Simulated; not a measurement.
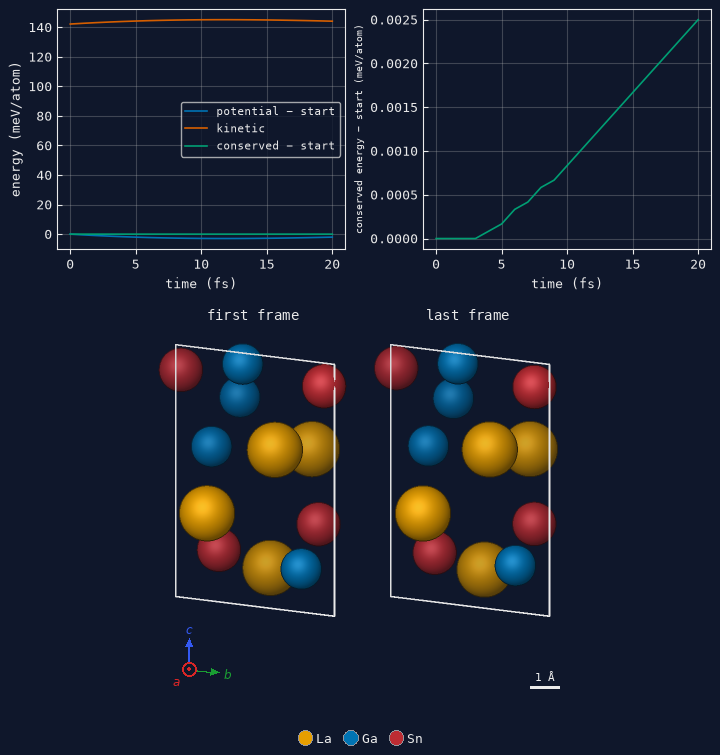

First-principles dynamics of an amorphous cell of composition LaGaSn (12 atoms in the cell), 20 fs long. The picture is a spheres-only view of the simulation cell, seen along the a axis.

Computed with DFT, PAW plane waves, PBE. Settings: plane-wave cutoff 420 eV; k-point mesh 2 × 3 × 2; Fermi-Dirac smearing 0.05 eV; Nosé-Hoover thermostat (NVT); set temperature 1200 K; time step 1 fs.

Input
```yaml
crystal:
  lattice:
    - [7.443939, 0.611949, -0.616825]
    - [0.888715, 5.612847, -0.23864]
    - [-0.315986, -0.902698, 8.709178]
  atoms:
    - { symbol: La, position: [0.151932, 0.596028, 0.160355] }
    - { symbol: La, position: [0.9709, 0.197739, 0.34588] }
    - { symbol: La, position: [0.715351, 0.624629, 0.631346] }
    - { symbol: La, position: [0.217704, 0.858917, 0.652565] }
    - { symbol: Ga, position: [0.792644, 0.421887, 0.956282] }
    - { symbol: Ga, position: [0.2486, 0.404193, 0.823684] }
    - { symbol: Ga, position: [0.479024, 0.226235, 0.613045] }
    - { symbol: Ga, position: [0.722304, 0.791035, 0.171667] }
    - { symbol: Sn, position: [0.440528, 0.899617, 0.357553] }
    - { symbol: Sn, position: [0.553343, 0.272453, 0.206726] }
    - { symbol: Sn, position: [0.534952, 0.032971, 0.902409] }
    - { symbol: Sn, position: [0.92459, 0.934559, 0.908216] }
kpoints:
  mp_grid: { grid: [2, 3, 2] }
magnetization:
  spin_polarized: false
scf:
  occupations: { method: fermi_dirac, width: 0.05 }
hamiltonian:
  pseudopotentials: { kind: paw }
  xc: pbe
basis:
  ecutwfc: 420
md:
  timestep: 1.0
  n_steps: 20
  ensemble: nvt_nose_hoover
  temperature: 1200.0
  initial_velocities: maxwell_boltzmann
  seed: 782949
```

Launched with:
```bash
dft run input.yaml --threads 2 --pin off --max-ram 2560MiB --backend cpu --events-out ev --progress --plain --runs-dir out
```

Question: Is this trajectory numerically sound?

Answer: The conserved quantity stays between 0 and 0.0025 meV per atom of its start. A straight-line fit has a slope that amounts to +0.0027 meV per atom over 20 fs (under 0.1 % of the mean kinetic energy), and the ripple about it is under 0.1 % of the kinetic energy's fluctuation. With a drift under 2 % and a ripple under 7 %, the integration is accurate. Over the second half the temperature averages 1222 K (spread ±3 K). The potential energy in the second half lies on average 2.7 meV per atom below the first frame.

Limits of the set-up: the k-point mesh may be coarse for a cell with partly filled bands; the periodic images lie only 5.7 Å apart, so the values are limited by the cell's size.

The run took 2.6 min on 2 threads of Arm Neoverse V2, on a shared host, peak memory 0.9 GiB.
